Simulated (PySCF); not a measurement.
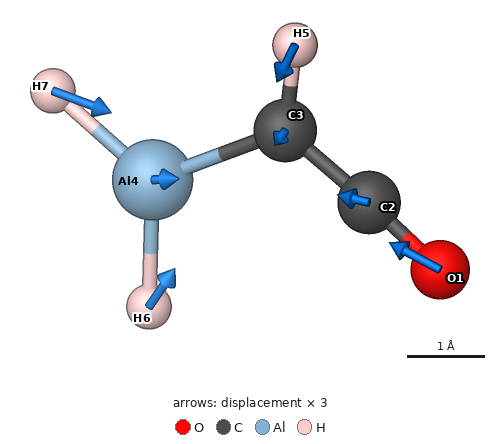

This is a relaxation of C₂H₃AlO. The starting structure is drawn; blue arrows show the displacements, 3 times their true length. The two geometries are superimposed by the best rigid fit.

The picture is a ball-and-stick view, seen at a tilt.



Method: RKS PBE-D4/def2-SVP, density fitting in PySCF. 

**What happened in the run?**

The energy falls by 41.5 kcal/mol in 9 geometry steps. H7 moves most after the best rigid fit: 0.29 Å. Largest moves by element: H 0.29 Å, O 0.26 Å, C 0.16 Å, Al 0.14 Å. Some distances before and after: C3–Al4 2.143 → 1.929 Å, Al4–H6 1.771 → 1.597 Å, C2–C3 1.466 → 1.327 Å, O1–C2 1.294 → 1.174 Å. The run took 93 s on 2 threads of Arm Neoverse V1, with other jobs on the host.
